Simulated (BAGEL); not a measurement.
# [C2H4N3]+ (SMILES c1n[nH]c[nH+]1) at HF/cc-pVDZ (density fitting with qzvpp-jkfit)

What is the vertical ionisation energy of [C2H4N3]+ at HF/cc-pVDZ (density fitting with qzvpp-jkfit)? 

The results are computed with BAGEL 1.2.2.

## Step 1: The system as given

[C2H4N3]+: 9 atoms, total charge +1, spin state singlet. SMILES: `c1n[nH]c[nH+]1`. The shape is that of a GFN2-xTB optimisation.

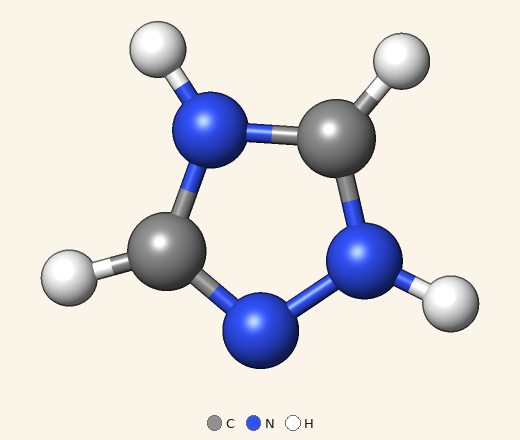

Viewed from a chosen angle; carbon grey, nitrogen blue, hydrogen white.

## Step 2: The energy at HF/cc-pVDZ (density fitting with qzvpp-jkfit)

The input, input.json:

```json
{ "bagel": [

{
  "title": "molecule",
  "basis": "cc-pvdz.json",
  "df_basis": "qzvpp-jkfit",
  "angstrom": "true",
  "geometry": [
    { "atom": "C", "xyz": [      -0.139140,       1.115880,      -0.445260 ] },
    { "atom": "N", "xyz": [       0.935270,       0.527560,      -0.861940 ] },
    { "atom": "N", "xyz": [       0.943800,      -0.670420,      -0.291730 ] },
    { "atom": "C", "xyz": [      -0.118210,      -0.837920,       0.479500 ] },
    { "atom": "N", "xyz": [      -0.825550,       0.289800,       0.397650 ] },
    { "atom": "H", "xyz": [      -0.438690,       2.106710,      -0.726030 ] },
    { "atom": "H", "xyz": [       1.706380,      -1.315750,      -0.479090 ] },
    { "atom": "H", "xyz": [      -0.364160,      -1.709530,       1.058030 ] },
    { "atom": "H", "xyz": [      -1.699700,       0.493690,       0.868860 ] }
  ]
},

{ "title": "hf", "charge": 1 },

{ "title": "print", "file": "orbitals.molden", "orbitals": "true" }

]}
```

The basis set cc-pVDZ is read from a file made from the Basis Set Exchange's data (not shown).

Launch:

```console
BAGEL_NUM_THREADS=1 BAGEL input.json > input.out
```

The log of the run:

```text
* using 1 threads per process

  ===============================================================
  ===============================================================

  *** Geometry ***

  { "atom" : "C", "xyz" : [     -0.262936,      2.108708,     -0.841419 ] },
  { "atom" : "N", "xyz" : [      1.767404,      0.996944,     -1.628831 ] },
  { "atom" : "N", "xyz" : [      1.783524,     -1.266910,     -0.551290 ] },
  { "atom" : "C", "xyz" : [     -0.223385,     -1.583439,      0.906124 ] },
  { "atom" : "N", "xyz" : [     -1.560063,      0.547643,      0.751450 ] },
  { "atom" : "H", "xyz" : [     -0.829004,      3.981105,     -1.371998 ] },
  { "atom" : "H", "xyz" : [      3.224591,     -2.486407,     -0.905349 ] },
  { "atom" : "H", "xyz" : [     -0.688163,     -3.230544,      1.999387 ] },
  { "atom" : "H", "xyz" : [     -3.211967,      0.932939,      1.641907 ] },

  Number of auxiliary basis functions:      453

  Since a DF basis is specified, we compute 2- and 3-index integrals:
    o Being stored without compression. Storage requirement is 0.029 GB

  Number of basis functions:       90
  Number of electrons      :       37

    * METHOD: MOLECULE                             0.22

  *** RHF ***

  === Nuclear Repulsion ===
   176.4991413242

      * DIIS with orbital gradients will be used.

  === RHF iteration (cc-pvdz.json) ===
      0       -241.03801985          0.01247364           0.07
      1       -241.15424775          0.00737547           0.06
      2       -241.18267238          0.00181659           0.07
      3       -241.18527322          0.00059589           0.06
      4       -241.18548872          0.00012928           0.07
      5       -241.18551289          0.00005393           0.07
      6       -241.18551791          0.00002561           0.07
      7       -241.18551924          0.00000998           0.06
      8       -241.18551944          0.00000293           0.06
      9       -241.18551945          0.00000137           0.06
     10       -241.18551945          0.00000053           0.06
     11       -241.18551945          0.00000020           0.06
     12       -241.18551945          0.00000008           0.06
     13       -241.18551945          0.00000002           0.06
     14       -241.18551945          0.00000001           0.07
    * SCF iteration converged.

    * Permanent dipole moment:
           (    0.936688,     0.766015,    -0.977135) a.u.

    * METHOD: HF                                   1.13

    * METHOD: PRINT                                0.01

  ===============================================================
```

Wall time 1.5 s (1 thread of Arm Neoverse V2, shared host); peak memory 0.12 GiB.

## Step 3: Doublet [C2H4N3]2+ at the same level

The input, input.json:

```json
{ "bagel" : [

{
  "title" : "molecule",
  "basis" : "cc-pvdz.json",
  "df_basis" : "qzvpp-jkfit",
  "angstrom" : true,
  "geometry" : [
    { "atom" : "C", "xyz" : [      -0.139140,       1.115880,      -0.445260 ] },
    { "atom" : "N", "xyz" : [       0.935270,       0.527560,      -0.861940 ] },
    { "atom" : "N", "xyz" : [       0.943800,      -0.670420,      -0.291730 ] },
    { "atom" : "C", "xyz" : [      -0.118210,      -0.837920,       0.479500 ] },
    { "atom" : "N", "xyz" : [      -0.825550,       0.289800,       0.397650 ] },
    { "atom" : "H", "xyz" : [      -0.438690,       2.106710,      -0.726030 ] },
    { "atom" : "H", "xyz" : [       1.706380,      -1.315750,      -0.479090 ] },
    { "atom" : "H", "xyz" : [      -0.364160,      -1.709530,       1.058030 ] },
    { "atom" : "H", "xyz" : [      -1.699700,       0.493690,       0.868860 ] }
  ]
},

{
  "title" : "uhf",
  "charge" : 2,
  "nopen" : 1
},

{
  "title" : "print",
  "file" : "orbitals.molden",
  "orbitals" : true
}

]}
```

The basis set cc-pVDZ is read from a file made from the Basis Set Exchange's data (not shown).

Launch:

```console
BAGEL_NUM_THREADS=1 BAGEL input.json > input.out
```

The log of the run:

```text
* using 1 threads per process

  ===============================================================
  ===============================================================

  *** Geometry ***

  { "atom" : "C", "xyz" : [     -0.262936,      2.108708,     -0.841419 ] },
  { "atom" : "N", "xyz" : [      1.767404,      0.996944,     -1.628831 ] },
  { "atom" : "N", "xyz" : [      1.783524,     -1.266910,     -0.551290 ] },
  { "atom" : "C", "xyz" : [     -0.223385,     -1.583439,      0.906124 ] },
  { "atom" : "N", "xyz" : [     -1.560063,      0.547643,      0.751450 ] },
  { "atom" : "H", "xyz" : [     -0.829004,      3.981105,     -1.371998 ] },
  { "atom" : "H", "xyz" : [      3.224591,     -2.486407,     -0.905349 ] },
  { "atom" : "H", "xyz" : [     -0.688163,     -3.230544,      1.999387 ] },
  { "atom" : "H", "xyz" : [     -3.211967,      0.932939,      1.641907 ] },

  Number of auxiliary basis functions:      453

  Since a DF basis is specified, we compute 2- and 3-index integrals:
    o Being stored without compression. Storage requirement is 0.029 GB

  Number of basis functions:       90
  Number of electrons      :       37

    * METHOD: MOLECULE                             0.22

  *** Open-shell HF ***

  === Nuclear Repulsion ===
   176.4991413242

      * DIIS with orbital gradients will be used.

  === UHF iteration (cc-pvdz.json) ===
      0       -240.46827114          0.02574858           0.13
      1       -240.59811860          0.01077887           0.13
      2       -240.61416942          0.00525553           0.13
      3       -240.61940742          0.00162485           0.13
      4       -240.62108036          0.00095243           0.13
      5       -240.62206672          0.00075766           0.13
      6       -240.62388728          0.00039140           0.13
      7       -240.62422986          0.00022303           0.13
      8       -240.62441042          0.00014554           0.13
      9       -240.62451307          0.00009048           0.13
[... 17 lines of this table left out ...]
     27       -240.62456514          0.00000003           0.13
     28       -240.62456514          0.00000002           0.13
     29       -240.62456514          0.00000001           0.13
     30       -240.62456514          0.00000001           0.13
    * SCF iteration converged.

    * S^2 (UHF) is 0.8016

    * Permanent dipole moment:
           (    0.842492,     0.395052,    -0.738115) a.u.

    * METHOD: UHF                                  4.14

    * METHOD: PRINT                                0.01

  ===============================================================
```

Wall time 4.8 s (1 thread of Arm Neoverse V2, shared host); peak memory 0.11 GiB.

## Step 4: Summary of results

At HF/cc-pVDZ (density fitting with qzvpp-jkfit):

| quantity | value |
| --- | --- |
| singlet [C2H4N3]+: total energy | -241.18552 Eh |
| singlet [C2H4N3]+: HOMO energy | -16.56 eV |
| singlet [C2H4N3]+: LUMO energy | -2.04 eV |
| singlet [C2H4N3]+: HOMO–LUMO gap | 14.52 eV |
| doublet [C2H4N3]2+: total energy | -240.62457 Eh |
| doublet [C2H4N3]2+: ⟨S²⟩ | 0.802 |
| vertical ionisation energy (to the doublet dication) | 15.264 eV |

The vertical ionisation energy comes to 15.26 eV (352 kcal/mol). The negative HOMO energy of the first species, 16.56 eV, lies 1.30 eV above that difference.
